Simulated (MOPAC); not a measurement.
**PM6 run of CH3GaSe (SMILES [CH2]1[GaH][Se]1)**

What is the vertical ionisation energy of CH3GaSe at PM6? 

The results are computed with MOPAC 23.2.5.

5 further runs of the same task are left out: 5 set aside as unsound or not needed.

## (1) The molecule

CH3GaSe: 6 atoms, total charge 0, spin state singlet. As SMILES, `[CH2]1[GaH][Se]1`. The shape was relaxed beforehand at PM6.

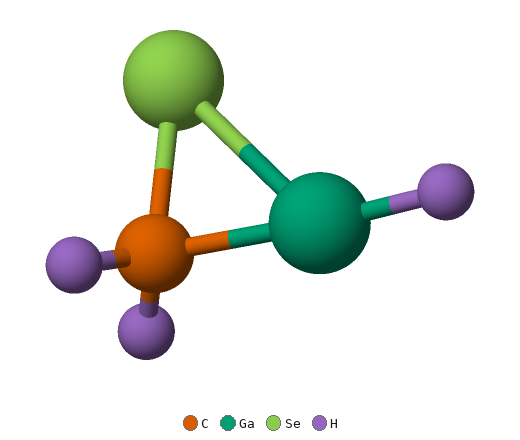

The structure, seen from a chosen angle (carbon orange, gallium teal, selenium green, hydrogen purple).

## (2) Vibrational wavenumbers at PM6

File mol.mop:

```
PM6 THERMO FORCE AUX(PRECISION=9) THREADS=1
CH3GaSe

C     -0.078761 +1    -0.305057 +1    -0.664096 +1
Ga     0.118952 +1     0.852061 +1     0.862260 +1
Se     0.095936 +1    -1.783654 +1     0.656070 +1
H     -1.042105 +1    -0.267485 +1    -1.205338 +1
H      0.712838 +1    -0.264857 +1    -1.434923 +1
H      0.277083 +1     1.656827 +1     2.082045 +1
```

Launch:

```
$ mopac mol.mop
```

mol.out, cut to the lines that bear on the results:

```text
MOPAC v23.2.5
PM6 CALCULATION RESULTS
[...]
           Empirical Formula: C H3 Ga Se  =     6 atoms
      MOLECULAR POINT GROUP   :   Cs
[...]
 DIPOLE           X         Y         Z       TOTAL
 POINT-CHG.     2.406    -2.932    -0.000     3.793
 HYBRID        -0.177     0.309    -0.000     0.356
 SUM            2.229    -2.623    -0.000     3.442
          GRADIENT NORM =   0.03009
[...]
          ZERO POINT ENERGY      20.103 KCAL/MOL
[...]
 FREQUENCY           184.14         Ga2 -- Se3         +24.0% (152.1%)     99.9%
[...]
 FREQUENCY           392.96         Ga2 -- H 6         +55.8% ( 91.7%)      3.8%
[...]
 FREQUENCY          1237.96         C 1 -- H 4         +45.8% ( 60.2%)      2.0%
[...]
 FREQUENCY          2403.76         Ga2 -- H 6         +99.9% (100.0%)    100.0%
[...]
 FREQUENCY          2631.82         C 1 -- H 4         +49.2% ( 72.5%)     97.6%
[...]
 FREQUENCY          2709.41         C 1 -- H 4         +49.5% ( 69.2%)     96.7%
[...]
   TEMP. (K)   PARTITION FUNCTION   H.O.F.    ENTHALPY  HEAT CAPACITY ENTROPY
                                   KCAL/MOL   CAL/MOLE    CAL/K/MOL  CAL/K/MOL
 298.00  VIB.     0.2573D+01                  1010.6660     8.2188     5.2692
         ROT.     0.1258D+06                   888.2803     2.9808    26.3151
         INT.     0.3236D+06                  1898.9463    11.1996    31.5843
         TRA.     0.2025D+28                  1480.4672     4.9680    41.1855
         TOT.                       65.014    3379.4135    16.1676    72.7698
 200.00  VIB.     0.1544D+01                   362.4481     4.9146     2.6755
         ROT.     0.6916D+05                   596.1613     2.9808    25.1264
[...]
           FORCE CONSTANT IN CARTESIAN COORDINATES (Millidynes/A)
    ATOM   CHEMICAL       X               Y               Z
   NUMBER   SYMBOL  FORCE CONSTANT  FORCE CONSTANT  FORCE CONSTANT
      1       C        4.827596        3.796465        5.118516
      2      Ga        7.574573        0.589045        0.661105
      3      Se        0.797329        3.887633        0.177194
      4       H        1.303634        1.058161        2.704529
      5       H        1.303641        1.058170        2.704513
      6       H        3.370292        0.096748        0.124288
[...]
 * JOB ENDED NORMALLY *
[...]
```

Run time: 0.08 s. Hardware: 1 thread of Intel Xeon Platinum 8375C at 2.90GHz (Ice Lake), shared host.

## (3) The doublet cation: the energy at PM6

File job.mop:

```
PM6 UHF CHARGE=1 DOUBLET DISP 1SCF AUX(PRECISION=9) THREADS=1
PM6 energy

C -0.078761 1 -0.305057 1 -0.664096 1
Ga 0.118952 1 0.852061 1 0.862260 1
Se 0.095936 1 -1.783654 1 0.656070 1
H -1.042105 1 -0.267485 1 -1.205338 1
H 0.712838 1 -0.264857 1 -1.434923 1
H 0.277083 1 1.656827 1 2.082045 1
```

Launch:

```
$ mopac job.mop
```

job.out, cut to the lines that bear on the results:

```text
MOPAC v23.2.5
PM6 CALCULATION RESULTS
[...]
           Empirical Formula: C H3 Ga Se  =     6 atoms
      MOLECULAR POINT GROUP   :   Cs
[...]
     SCF FIELD WAS ACHIEVED
[...]
                              SUM =        246.41782 KCAL/MOL = FINAL HEAT OF FORMATION
          TOTAL ENERGY            =       -354.09700 EV
          ELECTRONIC ENERGY       =       -892.23946 EV
          CORE-CORE REPULSION     =        538.14247 EV
          COSMO AREA              =        109.35 SQUARE ANGSTROMS
          COSMO VOLUME            =         97.08 CUBIC ANGSTROMS
          IONIZATION POTENTIAL    =         13.902486 EV
          ALPHA SOMO LUMO (EV)    =        -14.549 -5.858
          BETA  SOMO LUMO (EV)    =        -13.902 -7.544
          NO. OF ALPHA ELECTRONS  =          8
          NO. OF BETA  ELECTRONS  =          7
          MOLECULAR WEIGHT        =        163.7297         POINT GROUP:  Cs
[...]
                             CARTESIAN COORDINATES
   1    C       -0.078761000    -0.305057000    -0.664096000
   2   Ga        0.118952000     0.852061000     0.862260000
   3   Se        0.095936000    -1.783654000     0.656070000
   4    H       -1.042105000    -0.267485000    -1.205338000
   5    H        0.712838000    -0.264857000    -1.434923000
   6    H        0.277083000     1.656827000     2.082045000
           Empirical Formula: C H3 Ga Se  =     6 atoms
      MOLECULAR POINT GROUP   :   Cs
[...]
              NET ATOMIC CHARGES AND DIPOLE CONTRIBUTIONS
  ATOM NO.   TYPE          CHARGE      No. of ELECS.   s-Pop       p-Pop
    1          C          -0.477809        4.4778     1.11165     3.36616
    2         Ga           0.314894        2.6851     1.35477     1.33033
    3         Se           0.432686        5.5673     1.99445     3.57286
    4          H           0.246015        0.7540     0.75399
    5          H           0.246031        0.7540     0.75397
    6          H           0.238183        0.7618     0.76182
 DIPOLE           X         Y         Z       TOTAL
 POINT-CHG.     0.052     2.011     0.421     2.055
 HYBRID        -0.037    -0.347    -0.284     0.450
 SUM            0.015     1.664     0.136     1.670
[...]
                    (S**2)  =    0.765186
[...]
 * JOB ENDED NORMALLY *
[...]
```

Wall time 0.04 s (1 thread of Intel Xeon Platinum 8375C at 2.90GHz (Ice Lake), shared host).

## (4) What came out

At PM6:

```
                                          quantity           value
                     run 2, PM6: heat of formation   65.0 kcal/mol
            run 2, PM6: lowest harmonic wavenumber        184 cm⁻¹
           run 2, PM6: highest harmonic wavenumber       2709 cm⁻¹
                     run 2, PM6: zero-point energy     84.1 kJ/mol
                      doublet cation: total energy    -13.01282 Eh
        doublet cation: HOMO energy (over α and β)       -13.90 eV
        doublet cation: LUMO energy (over α and β)        -7.54 eV
                 doublet cation: heat of formation  246.4 kcal/mol
                              doublet cation: ⟨S²⟩           0.765
vertical ionisation energy (to the doublet cation)        7.866 eV
```

What this shows: Removing an electron at fixed nuclei costs 7.87 eV (181 kcal/mol). All 12 modes (run 2, PM6) are real, so the shape is a minimum at this level.
